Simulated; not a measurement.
# Calculations on BH$_{3}$SCl

### Relaxation

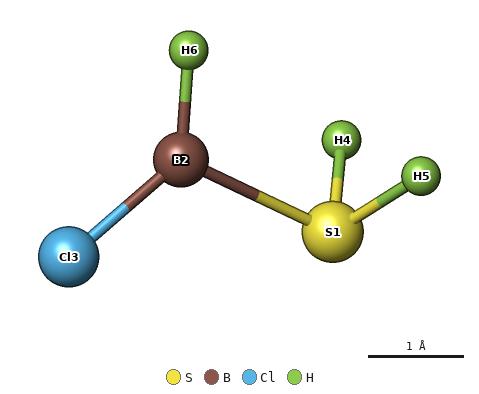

This is the input geometry for a relaxation of BH3SCl (charge +1). Style: ball-and-stick. Shown at a tilt.

The run was meant to prepare an end point of a later path (inversion) calculation, from a guessed geometry; whether the relaxed structure still is that end point isn't judged here.

Computed with an electronic-structure code, RKS PBE0-D4/def2-SVP.

Input file:
```yaml
crystal:
  periodic: [false, false, false]
  atoms:
    - { symbol: S, position_ang: [-0.63837, 0.247, -0.96572] }
    - { symbol: B, position_ang: [0.60241, -0.48779, 0.44049] }
    - { symbol: Cl, position_ang: [1.54776, -1.73483, 0.02967] }
    - { symbol: H, position_ang: [-1.72071, 0.35836, -0.1744] }
    - { symbol: H, position_ang: [-0.30962, 1.54036, -0.7876] }
    - { symbol: H, position_ang: [0.51852, 0.07689, 1.45756] }
total_charge: 1
basis:
  gaussian: { orbitals: def2-SVP }
hamiltonian:
  xc: pbe0
  dispersion: d4
relax:
  f_tol: 0.015
  max_steps: 40
output:
  orbitals: {}
```

Launched with:
```bash
dft run input.yaml --threads 1 --pin off --max-ram 2048MiB --backend cpu --events-out ev --progress --plain --runs-dir out
```

Predict the outcome.

Answer. The atom that moves furthest after the best rigid fit is H5 (0.97 Å). Largest moves by element: H 0.97 Å, Cl 0.87 Å, S 0.43 Å, B 0.19 Å. Near-neighbour distances that change, for instance: S1–B2 2.014 → 1.933 Å, B2–Cl3 1.618 → 1.683 Å, B2–H6 1.166 → 1.195 Å, S1–H4 1.345 → 1.360 Å. Among the angles between lasting bonds that change: B2–S1–H5 96.2° → 101.7°, H4–S1–H5 92.2° → 97.1°, B2–S1–H4 96.6° → 99.6°. Among other motions, groups turn about S1–B2 by about 90°. Over 12 accepted moves (13 points after the start) the energy falls by 20.6 kJ/mol. Largest force component: 1.6 eV/Å at the start, 0.0062 eV/Å at the end. The line search rejected the trial step at point 6 of the run, counted from 0.

Step by step:

| step | E − E(0), kJ/mol | largest force component, eV/Å | note |
| --- | --- | --- | --- |
| 0 | 0.00 | 1.5931 |  |
| 1 | -5.84 | 0.8502 |  |
| 2 | -7.74 | 0.2209 |  |
| 3 | -8.14 | 0.1088 |  |
| 4 | -8.68 | 0.1151 |  |
| 5 | -10.81 | 0.3037 |  |
| 6 | -7.73 | 1.2145 | rejected |
| 7 | -12.82 | 0.2411 |  |
| 8 | -14.65 | 0.2009 |  |
| 9 | -16.55 | 0.3213 |  |
| 10 | -19.92 | 0.1580 |  |
| 11 | -20.53 | 0.0511 |  |
| 12 | -20.55 | 0.0617 |  |
| 13 | -20.59 | 0.0062 |  |

The structure at the end:

```xyz
6

S    -0.9110    0.1423   -0.6519
B     0.4530   -0.5510    0.5299
Cl    1.9345   -0.9750   -0.1474
H    -1.3818    1.1605    0.1165
H    -0.1750    0.9028   -1.5052
H     0.0804   -0.6796    1.6583
```

After the run, drawn alike:

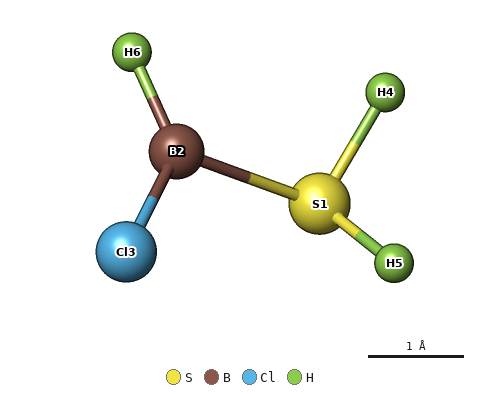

### Relaxation

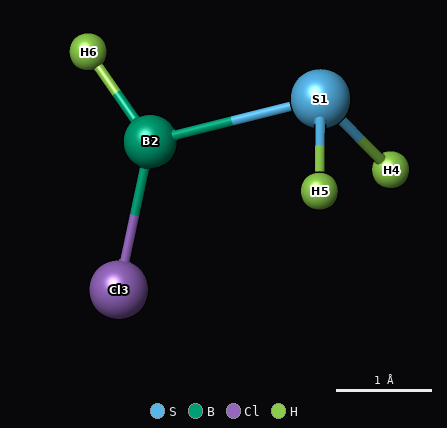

Starting structure of BH3SCl (charge +1). A ball-and-stick model, seen at a tilt.

The run was meant to prepare an end point of a later path (inversion) calculation, from a guessed geometry; whether the relaxed structure still is that end point isn't judged here.

These are results of an electronic-structure code, RKS PBE0-D4/def2-SVP, not measurements.

Input file:
```yaml
crystal:
  periodic: [false, false, false]
  atoms:
    - { symbol: S, position_ang: [-0.63837, 0.247, -0.96572] }
    - { symbol: B, position_ang: [0.60241, -0.48779, 0.44049] }
    - { symbol: Cl, position_ang: [1.54776, -1.73483, 0.02967] }
    - { symbol: H, position_ang: [-1.15277, -0.93486, -1.35127] }
    - { symbol: H, position_ang: [0.26017, 0.24293, -1.96831] }
    - { symbol: H, position_ang: [0.51852, 0.07689, 1.45756] }
total_charge: 1
basis:
  gaussian: { orbitals: def2-SVP }
hamiltonian:
  xc: pbe0
  dispersion: d4
relax:
  f_tol: 0.015
  max_steps: 40
```

Command:
```bash
dft run input.yaml --threads 1 --pin off --max-ram 2048MiB --backend cpu --events-out ev --progress --plain --runs-dir out
```

> Where does the relaxation end?

The energy falls by 24.7 kJ/mol in 10 accepted moves (11 points after the start). The largest force component goes from 1.8 to 0.0094 eV/Å. The line search rejected the trial step at point 9 of the run, counted from 0. The atom that moves furthest after the best rigid fit is H4 (0.94 Å). By element the largest moves are H 0.94 Å, Cl 0.78 Å, S 0.43 Å, B 0.10 Å. Among the contacts that change: S1–B2 2.014 → 1.934 Å, B2–Cl3 1.618 → 1.683 Å, B2–H6 1.166 → 1.195 Å, S1–H4 1.345 → 1.360 Å. Among the angles between lasting bonds that change: B2–S1–H5 96.2° → 101.6°, H4–S1–H5 92.2° → 97.1°, B2–S1–H4 96.6° → 99.6°. Among other motions, groups turn about S1–B2 by about 85°. The run took 93 s on 1 thread of Intel(R) Xeon(R) Processor @ 2.50GHz (Skylake/Cascade Lake), with other jobs on the host, peak memory 0.14 GiB.

The structure at the end:

```xyz
6

S    -0.2418    0.3239   -1.1141
B     0.6221   -0.5622    0.3717
Cl    2.1445   -1.2318    0.1112
H    -1.5044   -0.1567   -0.9612
H     0.1166   -0.4737   -2.1554
H     0.0006   -0.4902    1.3903
```

The end point in the same view:

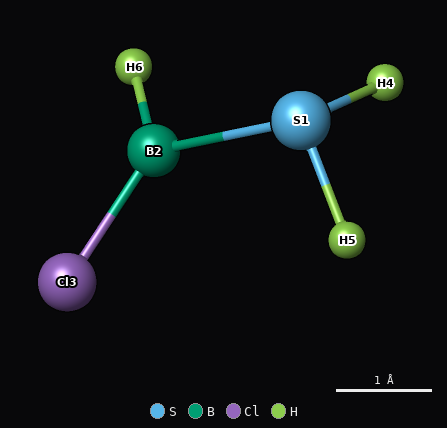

### Path

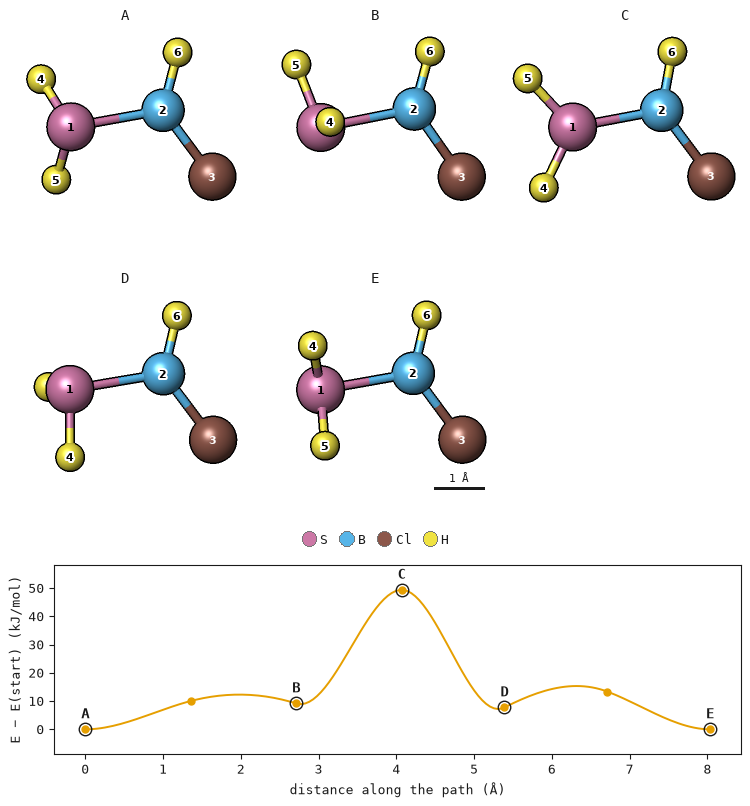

NEB run on BH3SCl (charge +1). Images are numbered from 0 (start) to 6 (end). Frames A to E are images 0, 2, 3, 4, 6. A ball-and-stick model, seen at a tilt.

Theory: RKS PBE0-D4/def2-SVP. Settings: 5 movable images; climbing image; force threshold 0.05 eV/Å; iteration limit 60; starting path through a guess of the saddle point.

Describe the mechanism and the energy profile.

Answer. The two ends have the same energy, and the highest point, image 3, lies 49.4 kJ/mol above the start. The profile has 3 maxima (images 1, 3, 5) with a dip at image 4 (+7.8 kJ/mol), so the process runs in steps. The path has more than one stage, and so few images may leave a stage unresolved. No bond forms or breaks between the ends. Among the angles between lasting bonds that change up to the highest image: B2–S1–H4 99.6° → 126.3°, B2–S1–H5 101.7° → 123.4°. The band converged in 23 iterations. The largest component of the band force went from 21 to 0.023 eV/Å. The climbing image converged on the top of the path. Its vibrational analysis gives one imaginary mode (582i cm⁻¹), as a transition state must have.

The run took 9.9 min on 1 thread of Intel(R) Xeon(R) Processor @ 2.50GHz (Skylake/Cascade Lake), with other jobs on the host, peak memory 0.13 GiB.
